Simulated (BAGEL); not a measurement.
# HF/6-31G(d) (density fitting with qzvpp-jkfit, spherical functions) run of C3H4F2 (SMILES C/C(F)=C\F)

What is the energy change on altering one bond length of C3H4F2 at HF/6-31G* (density fitting with qzvpp-jkfit, spherical functions)? 

Program for the calculation: BAGEL 1.2.2.

3 further runs of the same task are left out: 3 set aside as unsound or not needed. Runs told in other sessions of the task aren't counted.

## Step 1: Starting point

C3H4F2 has 9 atoms, charge 0, and is taken as a singlet. As SMILES, `C/C(F)=C\F`. The coordinates come from a PBE0-D4/def2-TZVP relaxation.

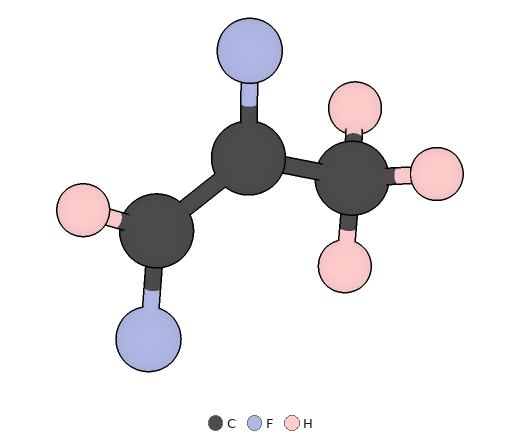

Viewed from a chosen angle; carbon dark grey, fluorine light blue, hydrogen pink.

## Step 2: A single-point energy at HF/6-31G(d) (density fitting with qzvpp-jkfit, spherical functions)

The input, calc.json:

```json
{ "bagel" : [

{
  "title" : "molecule",
  "basis" : "6-31gs.json",
  "df_basis" : "qzvpp-jkfit",
  "angstrom" : true,
  "geometry" : [
    { "atom" : "C", "xyz" : [      -0.083600,      -0.905600,      -0.707100 ] },
    { "atom" : "C", "xyz" : [       0.463600,       0.193800,       0.110900 ] },
    { "atom" : "F", "xyz" : [       1.803900,       0.306600,       0.067200 ] },
    { "atom" : "C", "xyz" : [      -0.190800,       1.061800,       0.864700 ] },
    { "atom" : "F", "xyz" : [      -1.525900,       1.018200,       0.962800 ] },
    { "atom" : "H", "xyz" : [      -1.168900,      -0.934100,      -0.623300 ] },
    { "atom" : "H", "xyz" : [       0.324300,      -1.864700,      -0.376800 ] },
    { "atom" : "H", "xyz" : [       0.189000,      -0.770100,      -1.757300 ] },
    { "atom" : "H", "xyz" : [       0.276900,       1.847900,       1.441900 ] }
  ]
},

{ "title" : "hf" },

{ "title" : "print", "file" : "orbitals.molden", "orbitals" : true }

]}
```

The basis set 6-31G* is read from a file made from the Basis Set Exchange's data (not shown).

Launch:

```bash
BAGEL_NUM_THREADS=1 BAGEL calc.json > calc.out
```

Log:

```text
* using 1 threads per process

  ===============================================================
  ===============================================================

  *** Geometry ***

  { "atom" : "C", "xyz" : [     -0.157981,     -1.711336,     -1.336225 ] },
  { "atom" : "C", "xyz" : [      0.876077,      0.366229,      0.209571 ] },
  { "atom" : "F", "xyz" : [      3.408877,      0.579390,      0.126990 ] },
  { "atom" : "C", "xyz" : [     -0.360560,      2.006511,      1.634046 ] },
  { "atom" : "F", "xyz" : [     -2.883533,      1.924119,      1.819428 ] },
  { "atom" : "H", "xyz" : [     -2.208901,     -1.765193,     -1.177866 ] },
  { "atom" : "H", "xyz" : [      0.612838,     -3.523772,     -0.712049 ] },
  { "atom" : "H", "xyz" : [      0.357158,     -1.455278,     -3.320816 ] },
  { "atom" : "H", "xyz" : [      0.523265,      3.492025,      2.724796 ] },

  Number of auxiliary basis functions:      451

  Since a DF basis is specified, we compute 2- and 3-index integrals:
    o Being stored without compression. Storage requirement is 0.022 GB

  Number of basis functions:       78
  Number of electrons      :       40

    * METHOD: MOLECULE                             0.17

  *** RHF ***

  === Nuclear Repulsion ===
   172.9751788431

      * DIIS with orbital gradients will be used.

  === RHF iteration (6-31gs.json) ===
      0       -314.60316824          0.01831323           0.04
      1       -314.72189140          0.01039379           0.04
      2       -314.76294406          0.00181040           0.04
      3       -314.76465328          0.00034236           0.04
      4       -314.76472308          0.00009429           0.04
      5       -314.76473058          0.00003234           0.04
      6       -314.76473132          0.00001344           0.04
      7       -314.76473144          0.00000336           0.04
      8       -314.76473144          0.00000162           0.04
      9       -314.76473144          0.00000052           0.04
     10       -314.76473145          0.00000017           0.04
     11       -314.76473145          0.00000007           0.04
     12       -314.76473145          0.00000002           0.04
     13       -314.76473145          0.00000001           0.04
     14       -314.76473145          0.00000000           0.04
    * SCF iteration converged.

    * Permanent dipole moment:
           (    0.027782,     0.188074,     0.146494) a.u.

    * METHOD: HF                                   0.68

    * METHOD: PRINT                                0.01

  ===============================================================
```

Wall time 1 s (1 thread of Arm Neoverse V2, shared host); peak memory 0.1 GiB.

## Step 3: The distorted shape, same level

The input, input.json:

```json
{ "bagel" : [

{
  "title" : "molecule",
  "basis" : "6-31gs.json",
  "df_basis" : "qzvpp-jkfit",
  "angstrom" : "true",
  "geometry" : [
    { "atom" : "C", "xyz" : [    0.014583,   -1.035830,   -0.820196 ] },
    { "atom" : "C", "xyz" : [    0.561783,    0.063570,   -0.002196 ] },
    { "atom" : "F", "xyz" : [    1.902083,    0.176370,   -0.045896 ] },
    { "atom" : "C", "xyz" : [   -0.190800,    1.061800,    0.864700 ] },
    { "atom" : "F", "xyz" : [   -1.525900,    1.018200,    0.962800 ] },
    { "atom" : "H", "xyz" : [   -1.070717,   -1.064330,   -0.736396 ] },
    { "atom" : "H", "xyz" : [    0.422483,   -1.994930,   -0.489896 ] },
    { "atom" : "H", "xyz" : [    0.287183,   -0.900330,   -1.870396 ] },
    { "atom" : "H", "xyz" : [    0.276900,    1.847900,    1.441900 ] }
  ]
},
{
  "title" : "hf"
},
{
  "title" : "print",
  "file" : "orbitals.molden",
  "orbitals" : "true"
}

]}
```

The basis set 6-31G* is read from a file made from the Basis Set Exchange's data (not shown).

Launch:

```bash
BAGEL_NUM_THREADS=1 BAGEL input.json > input.out
```

Log:

```text
* using 1 threads per process

  ===============================================================
  ===============================================================

  *** Geometry ***

  { "atom" : "C", "xyz" : [      0.027558,     -1.957435,     -1.549946 ] },
  { "atom" : "C", "xyz" : [      1.061616,      0.120130,     -0.004150 ] },
  { "atom" : "F", "xyz" : [      3.594416,      0.333291,     -0.086731 ] },
  { "atom" : "C", "xyz" : [     -0.360560,      2.006511,      1.634046 ] },
  { "atom" : "F", "xyz" : [     -2.883533,      1.924119,      1.819428 ] },
  { "atom" : "H", "xyz" : [     -2.023362,     -2.011292,     -1.391587 ] },
  { "atom" : "H", "xyz" : [      0.798377,     -3.769871,     -0.925769 ] },
  { "atom" : "H", "xyz" : [      0.542697,     -1.701377,     -3.534536 ] },
  { "atom" : "H", "xyz" : [      0.523265,      3.492025,      2.724796 ] },

  Number of auxiliary basis functions:      451

  Since a DF basis is specified, we compute 2- and 3-index integrals:
    o Being stored without compression. Storage requirement is 0.022 GB

  Number of basis functions:       78
  Number of electrons      :       40

    * METHOD: MOLECULE                             0.17

  *** RHF ***

  === Nuclear Repulsion ===
   167.0209930784

      * DIIS with orbital gradients will be used.

  === RHF iteration (6-31gs.json) ===
      0       -314.54892593          0.01898204           0.04
      1       -314.67099992          0.01116605           0.04
      2       -314.71954543          0.00186727           0.04
      3       -314.72155084          0.00037233           0.04
      4       -314.72164034          0.00011866           0.04
      5       -314.72165231          0.00005314           0.04
      6       -314.72165388          0.00002162           0.04
      7       -314.72165433          0.00000709           0.04
      8       -314.72165438          0.00000366           0.04
      9       -314.72165439          0.00000174           0.04
     10       -314.72165440          0.00000058           0.04
     11       -314.72165440          0.00000030           0.04
     12       -314.72165440          0.00000010           0.04
     13       -314.72165440          0.00000004           0.04
     14       -314.72165440          0.00000001           0.04
    * SCF iteration converged.

    * Permanent dipole moment:
           (    0.006772,     0.231616,     0.183132) a.u.

    * METHOD: HF                                   0.69

    * METHOD: PRINT                                0.01

  ===============================================================
```

Run time: 1 s. Hardware: 1 thread of Arm Neoverse V2, shared host; peak memory 0.1 GiB.

## Step 4: What came out

Level: HF/6-31G* (density fitting with qzvpp-jkfit, spherical functions).

```
                                                         quantity          value
                                        first shape: total energy  -314.76473 Eh
                                       first shape: dipole moment         0.61 D
                                         first shape: HOMO energy       -9.87 eV
                                         first shape: LUMO energy        5.15 eV
                                       first shape: HOMO–LUMO gap       15.03 eV
                                    distorted shape: total energy  -314.72165 Eh
                                   distorted shape: dipole moment         0.75 D
                                     distorted shape: HOMO energy       -8.79 eV
                                     distorted shape: LUMO energy        3.91 eV
                                   distorted shape: HOMO–LUMO gap       12.70 eV
energy change with the C2–C4 bond stretched from 1.323 to 1.521 Å       1.172 eV
```

With the C2–C4 bond stretched from 1.323 to 1.521 Å the energy rises by 1.17 eV (27 kcal/mol). The first shape isn't relaxed at this level, so the change isn't measured from a minimum.
